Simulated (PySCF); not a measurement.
Excited-state calculation, with input and output: C$_{5}$H$_{6}$F$_{2}$O

C$_{5}$H$_{6}$F$_{2}$O, computed with TDDFT B3LYP/def2-SVPD, vertical, gas phase, core orbitals frozen in the response (PySCF 2.14.0).

The geometry comes from this level: GFN2-xTB, normal-mode sample at 300 K. It belongs to a series of runs on one base structure; here: normal-mode sample 2 at 300 K.

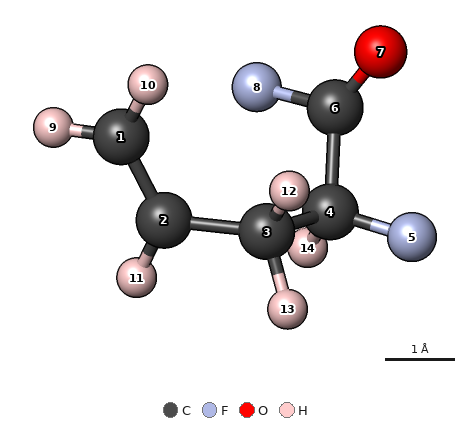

The structure as given in the input (ball-and-stick view, seen at a tilt; atoms are numbered from 1 in the order of the input). Bond lengths as drawn: C–C 1.42 to 1.56 Å, C–F 1.31 to 1.39 Å, C–H 1.04 to 1.18 Å and C–O 1.16 Å.

### Input file
```
{"job": {"kind": "uv", "xc": "B3LYP", "basis": "def2-SVPD", "nstates": 5, "ntriplets": 2}, "charge": 0, "multiplicity": 1}
C     -1.633732     0.828126     0.750156
C     -1.353455     0.163483    -0.468259
C     -0.263988    -0.909959    -0.506959
C      1.148069    -0.458333    -0.957260
F      1.850334    -1.553005    -1.079135
C      1.847187     0.416565     0.129221
O      2.444059     0.076193     1.064443
F      1.316230     1.693514     0.003089
H     -2.260871     1.677122     0.697069
H     -1.374608     0.474963     1.761015
H     -1.667729     0.455363    -1.515440
H     -0.151931    -1.374436     0.417844
H     -0.410778    -1.643159    -1.419484
H      1.131332     0.149365    -1.911715
```

The first line tells a small driver script what to run in PySCF; the rest is the geometry in Å.

Launch command:
```bash
OMP_NUM_THREADS=1 python <driver script> task.json out
```

### What the program printed
```
coarse grid: 12408 points
cycle   1  E = -468.4066946028  dE =  9.715e-01  |g| = 9.902e-01  |ddm| = 5.274e+00
cycle   2  E = -467.7871482481  dE =  6.195e-01  |g| = 2.076e+00  |ddm| = 2.701e+00
cycle   3  E = -468.5787246065  dE = -7.916e-01  |g| = 2.809e-01  |ddm| = 1.904e+00
cycle   4  E = -468.5920073721  dE = -1.328e-02  |g| = 1.100e-01  |ddm| = 3.228e-01
cycle   5  E = -468.5938849159  dE = -1.878e-03  |g| = 2.780e-02  |ddm| = 9.255e-02
cycle   6  E = -468.5940501367  dE = -1.652e-04  |g| = 6.488e-03  |ddm| = 3.889e-02
cycle   7  E = -468.5940577630  dE = -7.626e-06  |g| = 2.129e-03  |ddm| = 9.526e-03
final grid: 122688 points
cycle   8  E = -468.6760931483  dE = -3.959e-05  |g| = 7.171e-03  |ddm| = 9.914e-02
cycle   9  E = -468.6760630607  dE =  3.009e-05  |g| = 1.385e-02  |ddm| = 2.176e-02
cycle  10  E = -468.6761036750  dE = -4.061e-05  |g| = 1.567e-03  |ddm| = 1.406e-02
cycle  11  E = -468.6761041943  dE = -5.193e-07  |g| = 3.554e-04  |ddm| = 1.839e-03
cycle  12  E = -468.6761042144  dE = -2.011e-08  |g| = 1.358e-04  |ddm| = 4.734e-04
cycle  13  E = -468.6761042182  dE = -3.813e-09  |g| = 3.391e-05  |ddm| = 2.094e-04
cycle  14  E = -468.6761042184  dE = -2.058e-10  |g| = 1.938e-05  |ddm| = 6.496e-05
```

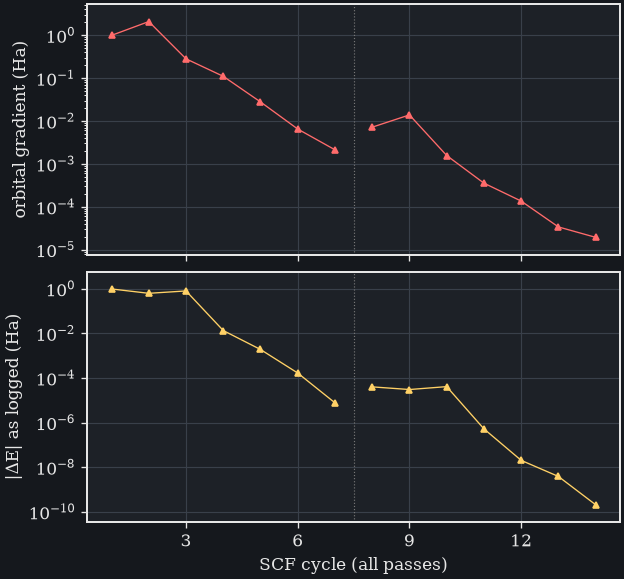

Convergence of the self-consistent field: orbital gradient and size of the energy change against the SCF cycle. The dotted line marks the change from a coarse to the final integration grid. The first 7 cycles use a coarse grid, the final grid takes over at cycle 8, and the field converges after 14 cycles in all.

```
converged SCF energy = -468.6761042184

Static polarisability (au): isotropic 67.846, principal 56.751 69.172 77.614

Singlet excitations
state   eV       nm        f      main configurations
  1   5.2608    235.7   0.03321   H->L 0.88, H->L+1 0.11
  2   5.8565    211.7   0.00652   H-1->L 0.86, H-1->L+1 0.10
  3   6.4459    192.3   0.28382   H->L+1 0.79, H->L 0.10
  4   6.7775    182.9   0.01962   H->L+2 0.93
  5   7.0994    174.6   0.00539   H-1->L+1 0.84, H-1->L 0.11

Triplet excitations (Tamm-Dancoff, eV): 3.4531 5.0794
```

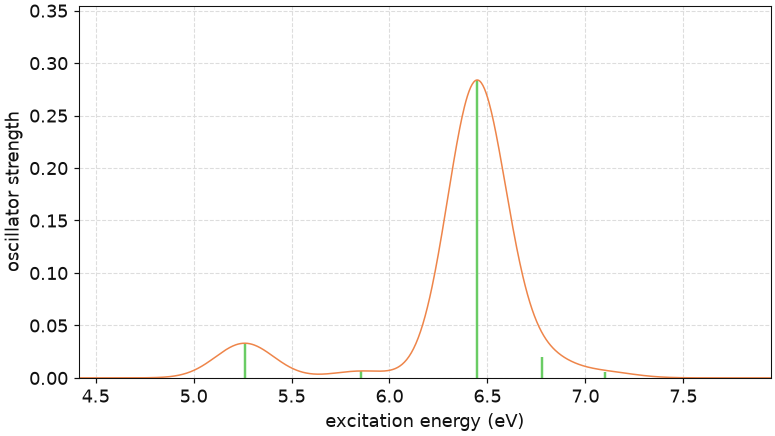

Computed excitations as sticks (degenerate states added up, dark ones marked on the axis), with a Gaussian envelope of 0.35 eV full width at half maximum, scaled to the tallest. Of the 5 states the lowest lies at 5.26 eV (f = 0.033); the strongest line is at 6.45 eV, or 192 nm (f = 0.284).

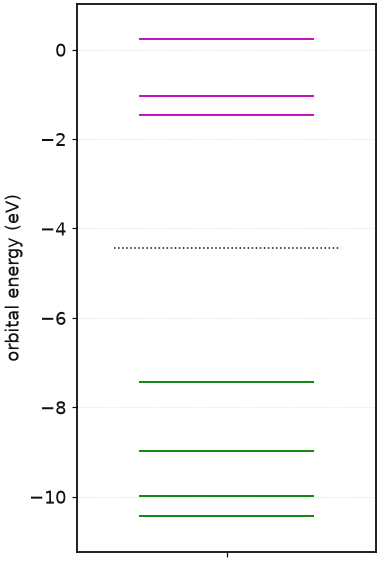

Orbital energies near the frontier; the dotted line parts filled from empty levels, and levels within 0.02 eV of each other stand side by side. Highest filled −7.44 eV, lowest empty −1.45 eV, 5.99 eV apart.

### Results in brief

- outcome: converged
- total energy: −468.676104 hartree
- HOMO: −7.44 eV
- LUMO: −1.45 eV
- dipole moment: 2.71 D
- mean polarisability: 67.85 a.u.
- lowest singlet excitation: 5.26 eV
- hardware: 1 CPU thread, shared host
- wall time: 33 s
- peak memory: 0.88 GiB

Hardware used: one thread of Arm Neoverse V2. The machine was shared with other jobs.
